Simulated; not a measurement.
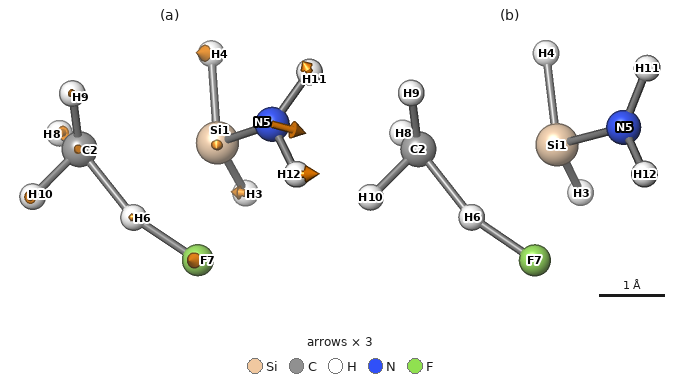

The structure of CH8FNSi before (left) and after (right) a constrained relaxation, at one scale. The orange arrows give the displacements, magnified 3 times.

The picture is a ball-and-stick view, seen from a free direction.

The reaction that was planned forms Si1–F7, C2–H6 and breaks Si1–C2, H6–F7 (atoms numbered from 1 in input order).

The calculation used an electronic-structure code, RKS PBE0-D4/def2-SVP. Set-up: held fixed: the distance between atoms 1 (Si) and 7 (F), the distance between atoms 2 (C) and 6 (H), the distance between atoms 1 (Si) and 2 (C), the distance between atoms 6 (H) and 7 (F), counting from 1; force threshold 0.08 eV/Å; at most 120 steps.

Question: Summarise the run.

Answer: The optimiser took 6 steps. N5 moves most after the best rigid fit: 0.20 Å. By element the largest moves are N 0.20 Å, H 0.13 Å, F 0.11 Å, Si 0.06 Å, C 0.04 Å. Among the contacts that change: Si1–H3 1.457 → 1.488 Å, Si1–H4 1.479 → 1.506 Å, C2–H8 1.082 → 1.098 Å, C2–H10 1.098 → 1.107 Å. Bond angles that change, for instance: Si1–N5–H12 119.5° → 124.1°, H11–N5–H12 111.3° → 114.8°, H3–Si1–N5 127.6° → 125.2°. The run took roughly 29 core-seconds on a shared host.
